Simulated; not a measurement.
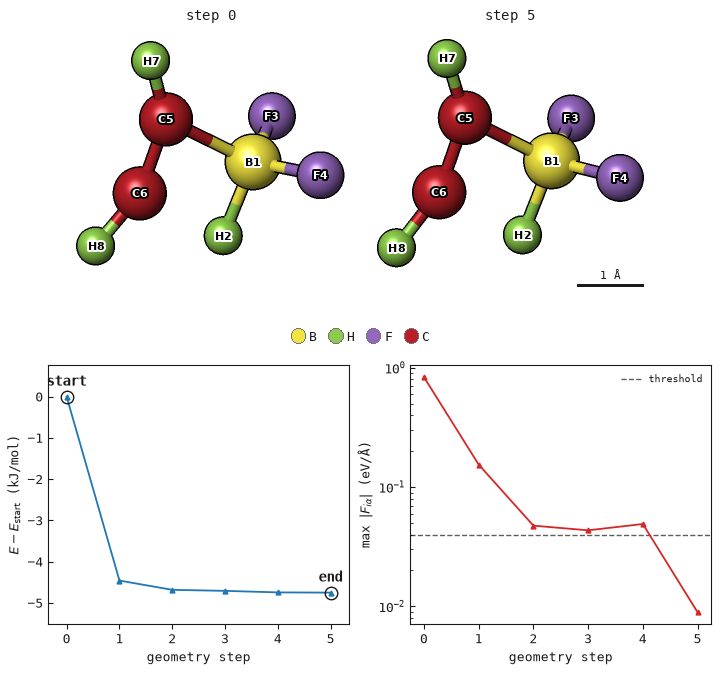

First and last geometry of a constrained relaxation of C$_{2}$H$_{3}$BF$_{2}$, with the history of the run. The picture is a ball-and-stick view, seen at a tilt.

The reaction that was planned forms B1–C5, H2–C6 and breaks B1–H2 (atoms numbered from 1 in input order).

Level of theory: RKS PBE0-D4/def2-SVP. Set-up: held fixed: the distance between atoms 1 (B) and 5 (C), the distance between atoms 2 (H) and 6 (C), the distance between atoms 1 (B) and 2 (H), counting from 1; force threshold 0.04 eV/Å; at most 150 steps.

Read the history and describe the run.

It converged. The largest move after the best rigid fit is that of H7, 0.061 Å. Largest moves by element: H 0.061 Å, F 0.044 Å, C 0.028 Å, B 0.020 Å. Some distances before and after: C6–H8 1.062 → 1.086 Å, C5–H7 1.060 → 1.084 Å, B1–F3 1.362 → 1.368 Å, C5–C6 1.262 → 1.268 Å. Bond angles that change, for instance: H2–B1–F3 108.1° → 105.5°, B1–C5–H7 136.9° → 139.3°, C5–C6–H8 157.2° → 159.5°. The energy falls by 4.75 kJ/mol in 5 geometry steps. The largest force component left free by the constraints goes from 0.83 to 0.0089 eV/Å. The run took 6 s on 4 threads of Arm Neoverse V2, on a shared host.
